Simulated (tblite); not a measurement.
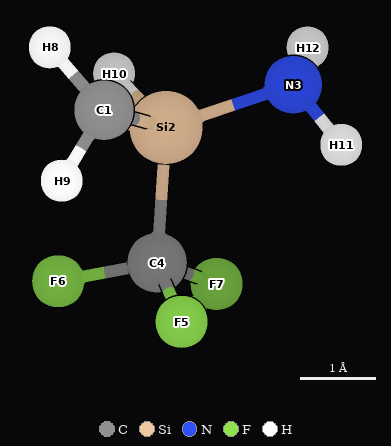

*The input geometry (ball-and-stick view, seen at a tilt; atoms are numbered from 1 in the order of the input).*

C2H5F3NSi: geometry relaxation (part 1 of 2)

- system: C2H5F3NSi, multiplicity 2
- method: GFN2-xTB geometry optimisation, gas phase (tblite 0.8.0)

It belongs to a series of runs on one base structure; here: H removed from sp3 C.

What the program printed:
```
step      E/eV     max force
  0    -695.87012    3.585
  1    -696.27248    1.626
  2    -696.47969    0.898
  3    -696.54853    0.810
  4    -696.63413    0.715
  5    -696.67896    0.900
  6    -696.73976    0.692
  7    -696.76668    0.434
  8    -696.78170    0.329
  9    -696.79109    0.232
 10    -696.79866    0.274
 11    -696.80488    0.214
 12    -696.81103    0.213
 13    -696.81848    0.312
 14    -696.82869    0.347
 15    -696.84012    0.381
 16    -696.85046    0.308
 17    -696.85767    0.326
 18    -696.86298    0.246
 19    -696.86795    0.326
 20    -696.87466    0.287
 21    -696.88445    0.234
 22    -696.89059    0.238
 23    -696.89562    0.286
 24    -696.89726    0.546
 25    -696.90231    0.188
 26    -696.90376    0.108
 27    -696.90659    0.232
 28    -696.90871    0.275
 29    -696.91158    0.212
 30    -696.91394    0.164
 31    -696.91601    0.104
 32    -696.91780    0.113
 33    -696.91942    0.119
 34    -696.92069    0.084
 35    -696.92167    0.092
 36    -696.92257    0.091
 37    -696.92373    0.130
 38    -696.92519    0.166
 39    -696.92689    0.145
 40    -696.92824    0.086
 41    -696.92938    0.108
 42    -696.93106    0.143
 43    -696.93281    0.129
 44    -696.93392    0.066
 45    -696.93426    0.041
 46    -696.93440    0.044
 47    -696.93460    0.055
 48    -696.93497    0.065
 49    -696.93576    0.067
 50    -696.93636    0.073
 51    -696.93674    0.091
 52    -696.93702    0.077
 53    -696.93762    0.087
 54    -696.93836    0.080
 55    -696.93900    0.067
 56    -696.93939    0.059
 57    -696.93974    0.056
 58    -696.94012    0.056
 59    -696.94054    0.050
 60    -696.94089    0.052
 61    -696.94124    0.054
 62    -696.94167    0.065
 63    -696.94219    0.060
 64    -696.94261    0.049
 65    -696.94279    0.082
 66    -696.94292    0.033
 67    -696.94304    0.027
 68    -696.94320    0.027
 69    -696.94334    0.040
 70    -696.94347    0.029
 71    -696.94358    0.031
 72    -696.94367    0.018
 73    -696.94374    0.021
 74    -696.94377    0.017
 75    -696.94382    0.017
 76    -696.94389    0.023
 77    -696.94402    0.028
 78    -696.94423    0.033
 79    -696.94450    0.037
 80    -696.94475    0.034
 81    -696.94501    0.041
 82    -696.94527    0.042
 83    -696.94561    0.076
 84    -696.94599    0.071
 85    -696.94523    0.210
 86    -696.94692    0.068
 87    -696.94747    0.074
 88    -696.93973    0.605
 89    -696.94902    0.130
 90    -696.94981    0.096
 91    -696.92658    0.814
 92    -696.95095    0.049
 93    -696.95178    0.052
 94    -696.94541    0.638
 95    -696.95368    0.069
 96    -696.95462    0.087
 97    -696.95549    0.281
 98    -696.95664    0.134
 99    -696.95726    0.093
100    -696.95877    0.048
101    -696.95892    0.084
102    -696.95923    0.044
103    -696.95973    0.030
104    -696.96026    0.041
105    -696.96042    0.055
106    -696.96055    0.054
107    -696.96070    0.069
108    -696.96095    0.072
109    -696.96118    0.037
110    -696.96137    0.048
111    -696.96144    0.055
112    -696.96153    0.041
113    -696.96163    0.024
114    -696.96168    0.014
115    -696.96172    0.018
116    -696.96174    0.026
117    -696.96178    0.015
118    -696.96181    0.012
119    -696.96182    0.008
```

Trajectory as extended XYZ (Å, eV, eV/Å), 39 of the 120 frames kept, from step=0 to step=119:
```
12
Properties=species:S:1:pos:R:3:forces:R:3 step=0 energy=-695.87012
C    -0.1120    1.7112    0.8902   -1.4460  -0.0110  -2.1800
Si    0.3331    0.2895   -0.2453    3.2570   0.9820   1.1320
N     1.8721   -0.4931    0.2585   -1.3690  -0.4070  -1.2510
C    -1.1001   -0.9070   -0.2214   -1.0260  -0.1830   0.5190
F    -1.5418   -1.1180    1.0905    0.1650  -0.3880  -1.8510
F    -2.1337   -0.3004   -0.9089    0.4390  -1.2710   0.6080
F    -0.7461   -2.0810   -0.8273   -1.0930   0.6050   0.7120
H     0.0640    2.6381    0.2847   -0.0040  -0.4630   1.2970
H    -1.2054    1.6058    1.0929    0.9310   0.5470   0.5610
H     0.4806    0.7318   -1.6182   -0.0530  -0.0510  -0.3290
H     1.6724   -1.3639    0.7802    0.5280   0.6290  -0.4220
H     2.4181   -0.7137   -0.6019   -0.3280   0.0110   1.2030
12
Properties=species:S:1:pos:R:3:forces:R:3 step=3 energy=-696.54853
C    -0.1713    1.7044    0.7907   -0.2770   0.2020  -0.2600
Si    0.4324    0.3291   -0.2248   -0.4000  -0.1080  -0.6960
N     1.8298   -0.5209    0.2182    0.2210  -0.0490   0.0950
C    -1.0951   -0.8803   -0.2081    0.2800   0.1230  -0.1590
F    -1.5482   -1.1492    1.0255   -0.1240  -0.2250   0.1430
F    -2.1322   -0.3595   -0.8887   -0.2220  -0.1210  -0.0660
F    -0.8032   -2.0655   -0.7948   -0.1790  -0.0560   0.1100
H     0.0674    2.6436    0.3452    0.1250   0.6790   0.3530
H    -1.1807    1.6339    1.1319   -0.2690   0.1720   0.5150
H     0.4818    0.7267   -1.6306    0.1420  -0.0380  -0.1770
H     1.6989   -1.3441    0.7698    0.1270  -0.3760   0.3390
H     2.4216   -0.7191   -0.5602    0.5760  -0.2030  -0.1960
12
Properties=species:S:1:pos:R:3:forces:R:3 step=6 energy=-696.73976
C    -0.2495    1.7381    0.6895   -0.1000   0.2520  -0.0550
Si    0.4344    0.3327   -0.2881   -0.0150  -0.1570   0.2610
N     1.8374   -0.5576    0.1980   -0.2640   0.0340  -0.2240
C    -1.0887   -0.8722   -0.2170   -0.5210  -0.4530   0.0450
F    -1.5595   -1.1852    1.0126    0.1460   0.2790   0.2000
F    -2.1601   -0.3998   -0.8880   -0.0450   0.2070  -0.0480
F    -0.8456   -2.0745   -0.7721    0.3070  -0.2650  -0.2720
H     0.0838    2.7379    0.4412   -0.0950  -0.1070   0.2900
H    -1.1922    1.6761    1.2261    0.3520   0.0550  -0.0620
H     0.5077    0.7213   -1.6840    0.1560  -0.0330  -0.2740
H     1.7349   -1.3680    0.8005    0.0500   0.2170  -0.1290
H     2.4985   -0.7495   -0.5448    0.0290  -0.0270   0.2690
12
Properties=species:S:1:pos:R:3:forces:R:3 step=9 energy=-696.79109
C    -0.2728    1.7599    0.6561    0.1240  -0.0940  -0.0240
Si    0.4191    0.3252   -0.2978   -0.1500   0.0980  -0.1470
N     1.8202   -0.5666    0.1760   -0.1600  -0.0050  -0.0970
C    -1.1138   -0.8989   -0.2210    0.1810   0.0750  -0.0800
F    -1.5538   -1.1757    1.0267    0.0040   0.0180  -0.0430
F    -2.1750   -0.3988   -0.8911   -0.0400  -0.1360   0.0550
F    -0.8377   -2.0979   -0.7856   -0.0910   0.0060   0.0130
H     0.0829    2.7637    0.4924    0.0270  -0.0470   0.0890
H    -1.1714    1.6926    1.2511    0.1140  -0.0260  -0.0190
H     0.5295    0.7128   -1.7145    0.0680  -0.1380   0.1430
H     1.7480   -1.3577    0.8018   -0.0620   0.1380   0.0140
H     2.5261   -0.7591   -0.5202   -0.0140   0.1110   0.0950
12
Properties=species:S:1:pos:R:3:forces:R:3 step=13 energy=-696.81848
C    -0.2672    1.7645    0.6352    0.0170   0.0310   0.1320
Si    0.3887    0.3311   -0.3311    0.1250  -0.0360   0.0620
N     1.7705   -0.5752    0.1381    0.0260  -0.0670   0.0210
C    -1.1100   -0.9060   -0.2363   -0.2000  -0.0370   0.0190
F    -1.5403   -1.1653    1.0209    0.0990  -0.0240   0.0240
F    -2.1947   -0.4303   -0.8837   -0.0840  -0.0030  -0.0780
F    -0.8519   -2.1107   -0.7896    0.0270  -0.0100   0.0220
H     0.0977    2.7713    0.5465    0.1670   0.0020  -0.0570
H    -1.1337    1.6918    1.2682   -0.0750  -0.1080   0.0590
H     0.5614    0.6795   -1.7242    0.0200   0.0370  -0.3090
H     1.7360   -1.3194    0.8151   -0.1190   0.0390   0.1250
H     2.5446   -0.7320   -0.4853   -0.0030   0.1750  -0.0200
12
Properties=species:S:1:pos:R:3:forces:R:3 step=16 energy=-696.85046
C    -0.2352    1.7673    0.6508   -0.0450  -0.1520  -0.1110
Si    0.3529    0.3384   -0.3836    0.2520   0.1760   0.0220
N     1.7050   -0.6014    0.0909   -0.0030  -0.0910   0.0000
C    -1.1287   -0.9138   -0.2607   -0.1060  -0.0260  -0.0070
F    -1.4997   -1.1532    1.0176   -0.0310  -0.0040   0.0950
F    -2.2420   -0.4815   -0.8866   -0.1240   0.0640  -0.0210
F    -0.8691   -2.1262   -0.7895    0.0940  -0.0470  -0.0340
H     0.1588    2.7700    0.6003    0.0590  -0.1520  -0.0070
H    -1.0940    1.6579    1.2948    0.0310   0.0420   0.0280
H     0.6100    0.6315   -1.7842   -0.1240   0.0760  -0.1200
H     1.6825   -1.2480    0.8636    0.0950   0.0700  -0.0620
H     2.5609   -0.6417   -0.4394   -0.0980   0.0430   0.2190
12
Properties=species:S:1:pos:R:3:forces:R:3 step=19 energy=-696.86795
C    -0.2189    1.7593    0.6471   -0.0300  -0.0350  -0.0960
Si    0.3475    0.3594   -0.4290   -0.2630  -0.1170  -0.1520
N     1.6520   -0.6361    0.0490    0.2560  -0.1730  -0.0120
C    -1.1505   -0.9198   -0.2812    0.1350   0.0780  -0.0020
F    -1.4717   -1.1440    1.0198   -0.0690   0.0480  -0.1220
F    -2.2923   -0.5197   -0.8875    0.1000  -0.0120   0.1330
F    -0.8758   -2.1408   -0.7918    0.0130   0.1470   0.0040
H     0.2137    2.7479    0.6477    0.0260  -0.1380  -0.0210
H    -1.0541    1.6373    1.3204    0.0400   0.0300  -0.0150
H     0.6340    0.6014   -1.8442   -0.1800   0.0930   0.1070
H     1.6521   -1.1813    0.8967    0.0680   0.0590  -0.0530
H     2.5653   -0.5640   -0.3729   -0.0960   0.0200   0.2270
12
Properties=species:S:1:pos:R:3:forces:R:3 step=22 energy=-696.89059
C    -0.2242    1.7451    0.6254   -0.0070  -0.0310  -0.0150
Si    0.3343    0.3513   -0.4540    0.0340  -0.1970   0.1290
N     1.6394   -0.6634    0.0298   -0.0550  -0.0070  -0.0330
C    -1.1463   -0.9126   -0.2864   -0.0970  -0.0470   0.0510
F    -1.4738   -1.1348    1.0104    0.0460   0.0130   0.0600
F    -2.3007   -0.5276   -0.8724    0.0420   0.0940  -0.0660
F    -0.8699   -2.1288   -0.7951    0.0370  -0.0140  -0.0550
H     0.2384    2.7127    0.6586    0.1390   0.0720  -0.0710
H    -1.0337    1.6374    1.3268   -0.0780  -0.0670   0.0110
H     0.6076    0.6115   -1.8576   -0.1070   0.0710  -0.0590
H     1.6591   -1.1571    0.9061   -0.0960  -0.0140   0.0690
H     2.5710   -0.5344   -0.3177    0.1400   0.1260  -0.0210
12
Properties=species:S:1:pos:R:3:forces:R:3 step=25 energy=-696.90231
C    -0.2148    1.7257    0.6280    0.0220  -0.0060  -0.0450
Si    0.3309    0.3352   -0.4613    0.0690  -0.0190   0.0290
N     1.6366   -0.6819    0.0221   -0.1100   0.0520  -0.0320
C    -1.1517   -0.9088   -0.2867    0.0020  -0.0630   0.0130
F    -1.4693   -1.1281    1.0118   -0.0010  -0.0420   0.0500
F    -2.3051   -0.5229   -0.8704    0.0230   0.0460  -0.0570
F    -0.8607   -2.1192   -0.8004   -0.0790  -0.0750  -0.0280
H     0.2721    2.6836    0.6434    0.0330   0.0440   0.0160
H    -1.0318    1.6230    1.3241    0.0110   0.0160  -0.0250
H     0.5761    0.6253   -1.8710   -0.0830  -0.0040   0.0680
H     1.6466   -1.1394    0.9197   -0.0560  -0.0310   0.0160
H     2.5722   -0.4932   -0.2852    0.1690   0.0830  -0.0070
12
Properties=species:S:1:pos:R:3:forces:R:3 step=28 energy=-696.90871
C    -0.2126    1.7235    0.6197    0.0130   0.1030   0.0630
Si    0.3346    0.3258   -0.4558   -0.0900   0.0640   0.0070
N     1.6425   -0.6816    0.0189    0.2710  -0.0370   0.0310
C    -1.1511   -0.9167   -0.2829    0.0190  -0.0020  -0.0160
F    -1.4721   -1.1339    1.0171   -0.0270  -0.0650  -0.0740
F    -2.2955   -0.5108   -0.8761    0.0610  -0.0110   0.0390
F    -0.8705   -2.1264   -0.8059   -0.1010  -0.0390   0.0410
H     0.2815    2.6812    0.6389   -0.0170  -0.0500   0.0070
H    -1.0311    1.6251    1.3170    0.0430   0.0310  -0.0560
H     0.5491    0.6334   -1.8606   -0.0310  -0.0060  -0.0540
H     1.6387   -1.1430    0.9180    0.0030   0.0070  -0.0970
H     2.5877   -0.4773   -0.2743   -0.1440   0.0060   0.1090
12
Properties=species:S:1:pos:R:3:forces:R:3 step=31 energy=-696.91601
C    -0.2115    1.7282    0.6086    0.0550  -0.0320   0.0460
Si    0.3384    0.3174   -0.4480   -0.0080  -0.0200  -0.0350
N     1.6634   -0.6829    0.0149   -0.0220   0.0560   0.0040
C    -1.1467   -0.9282   -0.2789    0.0120  -0.0220  -0.0080
F    -1.4828   -1.1535    1.0150   -0.0230  -0.0190  -0.0260
F    -2.2757   -0.4928   -0.8784   -0.0080   0.0210   0.0360
F    -0.8983   -2.1418   -0.8078   -0.0040  -0.0280   0.0090
H     0.2972    2.6742    0.6346    0.0290   0.0540   0.0020
H    -1.0277    1.6359    1.3039   -0.0530   0.0350   0.0170
H     0.5000    0.6475   -1.8557    0.0290  -0.0440  -0.0510
H     1.6348   -1.1536    0.9083    0.0600  -0.0280  -0.0690
H     2.6101   -0.4511   -0.2424   -0.0660   0.0270   0.0760
12
Properties=species:S:1:pos:R:3:forces:R:3 step=34 energy=-696.92069
C    -0.1921    1.7263    0.6176    0.0100  -0.0770  -0.0330
Si    0.3317    0.3170   -0.4593    0.0100  -0.0350  -0.0260
N     1.6611   -0.6792    0.0056   -0.0420   0.0610   0.0300
C    -1.1480   -0.9399   -0.2841   -0.0140   0.0070   0.0220
F    -1.4826   -1.1639    1.0097   -0.0030   0.0120   0.0350
F    -2.2771   -0.4915   -0.8746   -0.0170   0.0050  -0.0030
F    -0.9179   -2.1589   -0.8081    0.0340   0.0300  -0.0390
H     0.3216    2.6707    0.6431    0.0120   0.0060   0.0100
H    -1.0207    1.6396    1.3003   -0.0160   0.0500   0.0110
H     0.4889    0.6359   -1.8740    0.0120  -0.0450   0.0250
H     1.6280   -1.1460    0.8996   -0.0070  -0.0830  -0.0060
H     2.6083   -0.4106   -0.2017    0.0220   0.0690  -0.0240
12
Properties=species:S:1:pos:R:3:forces:R:3 step=38 energy=-696.92519
C    -0.1748    1.7102    0.6228   -0.0770   0.1460   0.0150
Si    0.3264    0.3047   -0.4660   -0.0160   0.0380   0.0740
N     1.6662   -0.6622    0.0122    0.1110  -0.0190  -0.0120
C    -1.1507   -0.9466   -0.2799   -0.0190   0.0290  -0.0120
F    -1.4888   -1.1735    1.0122    0.0140  -0.0220  -0.0230
F    -2.2737   -0.4805   -0.8699   -0.0320  -0.0410   0.0090
F    -0.9256   -2.1612   -0.8181   -0.0110   0.0400   0.0190
H     0.3431    2.6562    0.6391    0.0020  -0.0900   0.0030
H    -1.0219    1.6588    1.2891    0.0380  -0.0060  -0.0300
H     0.4672    0.6216   -1.8795    0.0240  -0.0360  -0.0400
H     1.6247   -1.1720    0.8821    0.0160  -0.0460  -0.0300
H     2.6091   -0.3564   -0.1700   -0.0490   0.0070   0.0260
12
Properties=species:S:1:pos:R:3:forces:R:3 step=41 energy=-696.92938
C    -0.1815    1.7165    0.6152   -0.0150   0.0190  -0.0390
Si    0.3247    0.3043   -0.4661   -0.0110  -0.0010   0.0370
N     1.6749   -0.6510    0.0184   -0.0020   0.0070  -0.0350
C    -1.1561   -0.9458   -0.2779   -0.0110  -0.0030  -0.0070
F    -1.4938   -1.1858    1.0114    0.0290   0.0160   0.0080
F    -2.2814   -0.4822   -0.8641   -0.0280   0.0050   0.0030
F    -0.9323   -2.1573   -0.8227    0.0290   0.0010  -0.0140
H     0.3572    2.6452    0.6482    0.0920   0.0520  -0.0240
H    -1.0209    1.6819    1.2875   -0.0650  -0.0630   0.0010
H     0.4640    0.6002   -1.8919    0.0120  -0.0390   0.1000
H     1.6338   -1.2061    0.8614    0.0070   0.0160  -0.0720
H     2.6124   -0.3205   -0.1455   -0.0350  -0.0090   0.0420
12
Properties=species:S:1:pos:R:3:forces:R:3 step=44 energy=-696.93392
C    -0.1842    1.7280    0.6062    0.0210  -0.0370  -0.0200
Si    0.3149    0.3020   -0.4594    0.0030   0.0140  -0.0420
N     1.6803   -0.6349    0.0159    0.0260  -0.0260  -0.0010
C    -1.1645   -0.9482   -0.2782    0.0040  -0.0010   0.0140
F    -1.4929   -1.1978    1.0112    0.0070   0.0000   0.0270
F    -2.2946   -0.4831   -0.8547    0.0090  -0.0070   0.0110
F    -0.9381   -2.1548   -0.8327    0.0170   0.0070  -0.0140
H     0.3964    2.6323    0.6540    0.0010   0.0250   0.0070
H    -1.0253    1.6969    1.2784   -0.0190   0.0110  -0.0270
H     0.4583    0.5638   -1.8905   -0.0030   0.0160   0.0640
H     1.6408   -1.2408    0.8219   -0.0220   0.0030  -0.0290
H     2.6101   -0.2641   -0.0981   -0.0440  -0.0040   0.0110
12
Properties=species:S:1:pos:R:3:forces:R:3 step=47 energy=-696.93460
C    -0.1808    1.7249    0.6049    0.0040   0.0340   0.0160
Si    0.3150    0.2987   -0.4579    0.0030  -0.0080   0.0240
N     1.6829   -0.6338    0.0154   -0.0130  -0.0230  -0.0350
C    -1.1636   -0.9496   -0.2752    0.0050   0.0020   0.0090
F    -1.4944   -1.2010    1.0134    0.0150  -0.0160   0.0020
F    -2.2911   -0.4789   -0.8518   -0.0050  -0.0130   0.0100
F    -0.9382   -2.1538   -0.8359    0.0030   0.0060   0.0120
H     0.4022    2.6289    0.6502   -0.0160   0.0000   0.0140
H    -1.0286    1.7014    1.2695   -0.0060   0.0140  -0.0290
H     0.4484    0.5652   -1.8835    0.0160   0.0270  -0.0450
H     1.6404   -1.2490    0.8126   -0.0130  -0.0290   0.0120
H     2.6089   -0.2538   -0.0877    0.0070   0.0050   0.0100
12
Properties=species:S:1:pos:R:3:forces:R:3 step=50 energy=-696.93636
C    -0.1724    1.7291    0.6006   -0.0110   0.0170   0.0110
Si    0.3155    0.2952   -0.4567   -0.0010  -0.0070   0.0300
N     1.6880   -0.6397    0.0036   -0.0710  -0.0050   0.0160
C    -1.1630   -0.9531   -0.2657    0.0000  -0.0030  -0.0150
F    -1.4912   -1.2187    1.0210    0.0390   0.0010  -0.0230
F    -2.2922   -0.4801   -0.8362   -0.0210   0.0140   0.0180
F    -0.9390   -2.1506   -0.8412    0.0190  -0.0180   0.0260
H     0.4189    2.6263    0.6584    0.0160   0.0040  -0.0020
H    -1.0393    1.7261    1.2391   -0.0290  -0.0020  -0.0100
H     0.4382    0.5660   -1.8842    0.0110   0.0140  -0.0260
H     1.6378   -1.2834    0.7792   -0.0060   0.0020  -0.0290
H     2.5999   -0.2179   -0.0441    0.0530  -0.0160   0.0040
12
Properties=species:S:1:pos:R:3:forces:R:3 step=53 energy=-696.93762
C    -0.1755    1.7399    0.5986   -0.0180  -0.0360   0.0070
Si    0.3149    0.2993   -0.4508    0.0030   0.0350  -0.0470
N     1.6840   -0.6442   -0.0019   -0.0670  -0.0240   0.0500
C    -1.1621   -0.9516   -0.2626    0.0160  -0.0020  -0.0130
F    -1.4799   -1.2240    1.0248    0.0180   0.0120   0.0070
F    -2.2984   -0.4857   -0.8255    0.0110  -0.0030   0.0210
F    -0.9297   -2.1473   -0.8387    0.0010  -0.0070  -0.0020
H     0.4179    2.6352    0.6657    0.0100  -0.0100  -0.0060
H    -1.0531    1.7368    1.2231   -0.0160   0.0170  -0.0090
H     0.4525    0.5676   -1.8803   -0.0180   0.0150   0.0190
H     1.6350   -1.3044    0.7598   -0.0230   0.0020  -0.0210
H     2.5956   -0.2224   -0.0381    0.0830   0.0020  -0.0050
12
Properties=species:S:1:pos:R:3:forces:R:3 step=56 energy=-696.93939
C    -0.1835    1.7456    0.5986   -0.0220   0.0080   0.0170
Si    0.3210    0.3051   -0.4437    0.0010   0.0230  -0.0190
N     1.6793   -0.6534   -0.0005    0.0430   0.0290   0.0120
C    -1.1527   -0.9490   -0.2570    0.0210  -0.0070   0.0130
F    -1.4635   -1.2268    1.0311    0.0120   0.0250   0.0240
F    -2.2935   -0.4851   -0.8119    0.0200  -0.0320   0.0040
F    -0.9147   -2.1443   -0.8321   -0.0270   0.0080  -0.0360
H     0.4011    2.6473    0.6643    0.0130  -0.0290  -0.0010
H    -1.0785    1.7508    1.1980   -0.0070   0.0050  -0.0030
H     0.4587    0.5950   -1.8672   -0.0110   0.0000  -0.0220
H     1.6239   -1.3308    0.7450   -0.0100   0.0140  -0.0120
H     2.6036   -0.2550   -0.0508   -0.0330  -0.0440   0.0210
12
Properties=species:S:1:pos:R:3:forces:R:3 step=60 energy=-696.94089
C    -0.1877    1.7491    0.5990    0.0090  -0.0060  -0.0300
Si    0.3222    0.3115   -0.4457   -0.0020  -0.0360   0.0080
N     1.6786   -0.6500   -0.0011    0.0340   0.0230   0.0210
C    -1.1441   -0.9518   -0.2510   -0.0170   0.0140  -0.0130
F    -1.4460   -1.2299    1.0400    0.0470  -0.0150  -0.0170
F    -2.2909   -0.4908   -0.7944   -0.0150   0.0180  -0.0090
F    -0.9140   -2.1431   -0.8382    0.0100   0.0010   0.0300
H     0.4124    2.6402    0.6689   -0.0100  -0.0100   0.0320
H    -1.0990    1.7711    1.1730    0.0130   0.0080  -0.0040
H     0.4510    0.6054   -1.8707   -0.0070  -0.0070   0.0020
H     1.6132   -1.3559    0.7169   -0.0320   0.0220  -0.0160
H     2.6055   -0.2565   -0.0227   -0.0280  -0.0120  -0.0010
```

Time and hardware: the GFN2-xTB geometry optimisation behind this (12 atoms in its input) took 0.55 s of wall time on one thread of Arm Neoverse V2, with a peak memory of 0.18 GiB. The host was shared, so the time is rough.
